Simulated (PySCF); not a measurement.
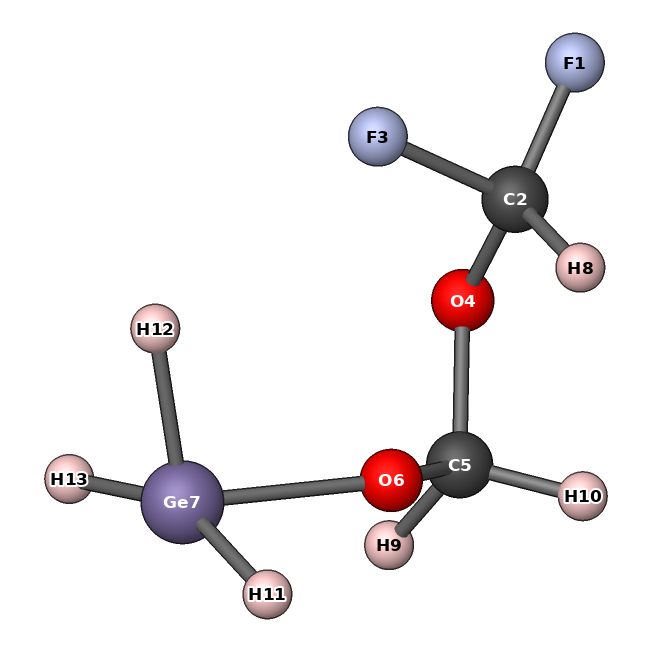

The questions are on isotropic NMR shieldings of the F atoms. Geometry: a frame of a GFN2-xTB molecular-dynamics simulation, not a minimum. Method: GIAO PBE0/pcSseg-1 NMR shielding, non-relativistic, gas phase (PySCF 2.14.0).

List the isotropic NMR shieldings of the F atoms.

```
atom  σ (ppm)
  F1    271.7
  F3    198.0
```

Time and hardware: the PBE0/pcSseg-1 NMR shielding run behind this (13 atoms in its input) took 53 s of wall time on one thread (processor not recorded).
